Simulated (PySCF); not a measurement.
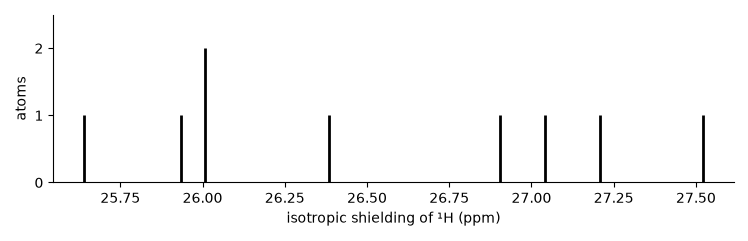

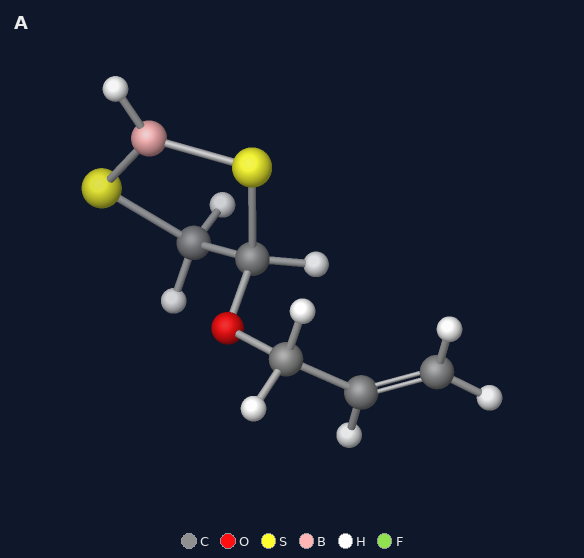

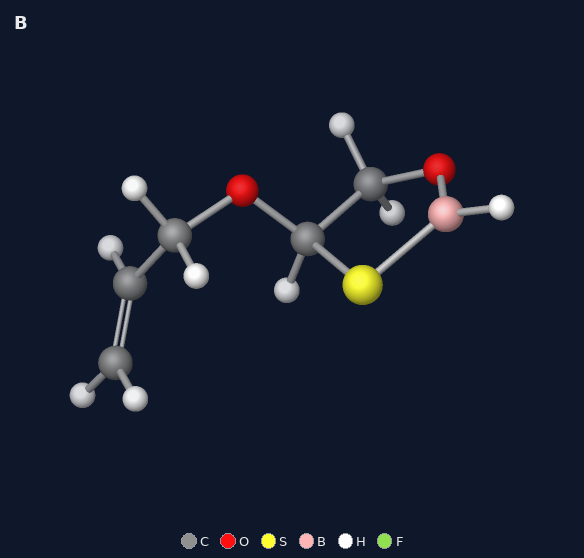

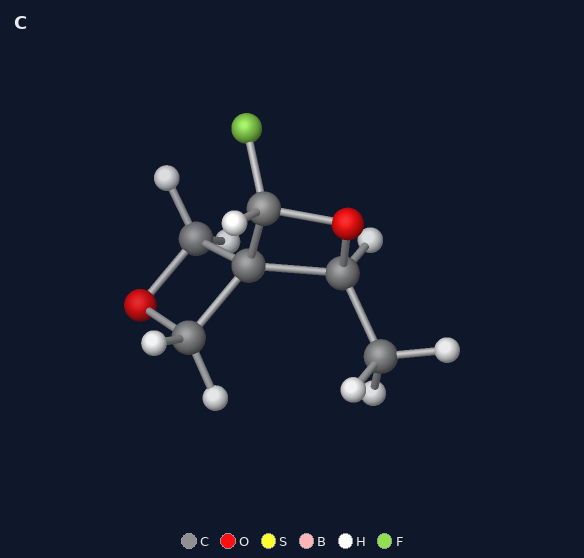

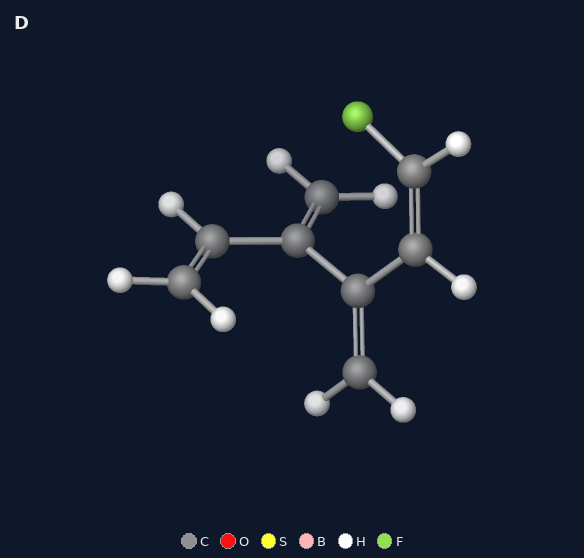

The sticks are computed shieldings of one of the molecules, for one fixed geometry (GFN2-xTB) with near-equal lines merged to their mean. Low shielding means a high chemical shift. Method: GIAO PBE0/pcSseg-1 NMR shielding, non-relativistic, gas phase (PySCF 2.14.0).

Match the spectrum to a structure.

B, `C=CCO[C@H]1COBS1`. Its 9 H atoms give lines at 25.64, 25.93, 26.01 (2 atoms), 26.38, 26.90, 27.04, 27.21, 27.52 ppm.

The geometry is semi-empirical. Around B such bond lengths and angles can be off by a tenth of an ångström or more and by several degrees, and values that hang on the shape move with them.

Time and hardware: 4 timed runs behind this (PBE0/pcSseg-1 NMR shielding; inputs of 18 atoms) needed 87 s to 2.2 min of wall time each, on one thread of Intel Xeon at 2.5 GHz. The hosts were shared with other jobs, which can slow a run.
